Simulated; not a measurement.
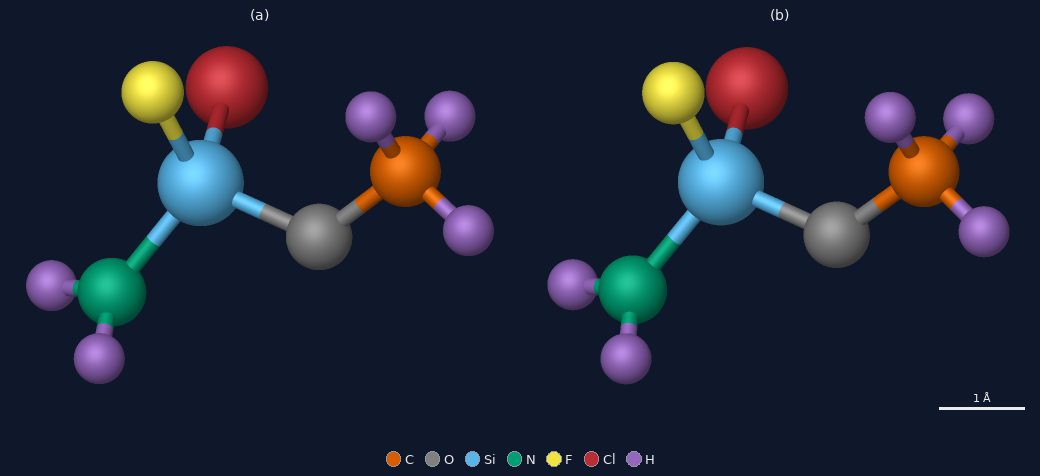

The structure of CH₅ClFNOSi before (left) and after (right) a relaxation, at one scale.

A ball-and-stick model, seen at a tilt.

The start comes from PBE-D4/def2-SVP.

These are results of RKS PBE0-D4/def2-TZVP, not measurements. Set-up: force threshold 0.005 eV/Å; at most 150 steps.

Describe what moved and what it gained.

Over 8 accepted moves (10 points after the start) the energy falls by 10.0 kJ/mol. The largest force component goes from 1.3 to 0.0039 eV/Å. The line search rejected the trial steps at points 4, 7 of the run, counted from 0. An H atom moves most after the best rigid fit: 0.083 Å. Largest moves by element: H 0.083 Å, N 0.041 Å, F 0.039 Å, O 0.038 Å, Cl 0.029 Å, C 0.018 Å. Some distances before and after: F–Si 1.637 → 1.593 Å, O–Si 1.653 → 1.614 Å, Cl–Si 2.068 → 2.041 Å, N–Si 1.697 → 1.675 Å.

Run time: the PBE0-D4/def2-TZVP relaxation behind this (11 atoms in its input) took 45 s of wall time on 4 threads of Arm Neoverse V2. The host was shared, so the time is rough. The program was a development build.
